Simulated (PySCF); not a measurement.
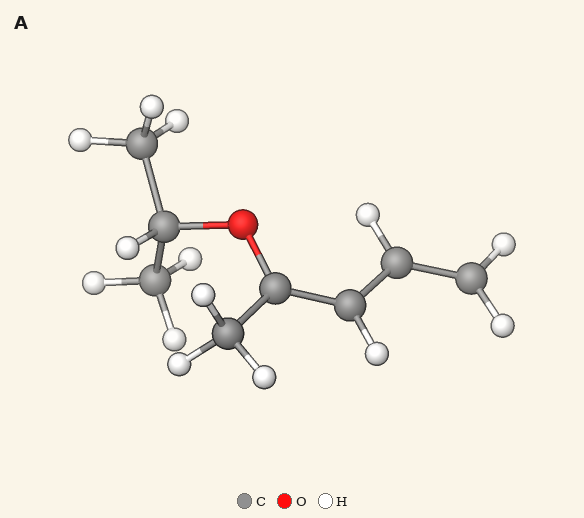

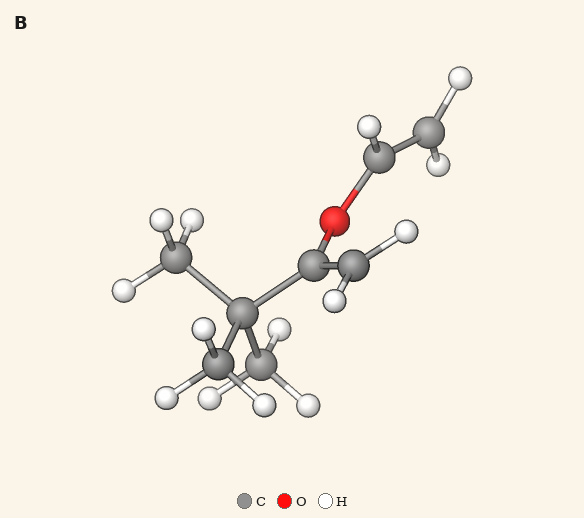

2 stationary structures of one formula. Geometries: PBE0-D3(BJ)/def2-SVP. Electronic energies: PBE0-D3(BJ)/def2-SVP (PySCF 2.14.0), without zero-point energy. No frequency run is at hand to confirm each as a minimum. Each is one conformer, not always the lowest.

How are they related?

They are constitutional isomers of C8H14O: A `C=C/C=C(/C)OC(C)C`, B `C=COC(=C)C(C)(C)C`.

Which structure is the most stable?

A is lowest; B lies 0.230 eV above it.

Time and hardware: of two timed runs behind this (PBE0-D3(BJ)/def2-SVP geometry optimisation; inputs of 23 atoms), the shorter took 1.7 min of wall time and the longer 3.6 min, on one thread (processor not recorded).
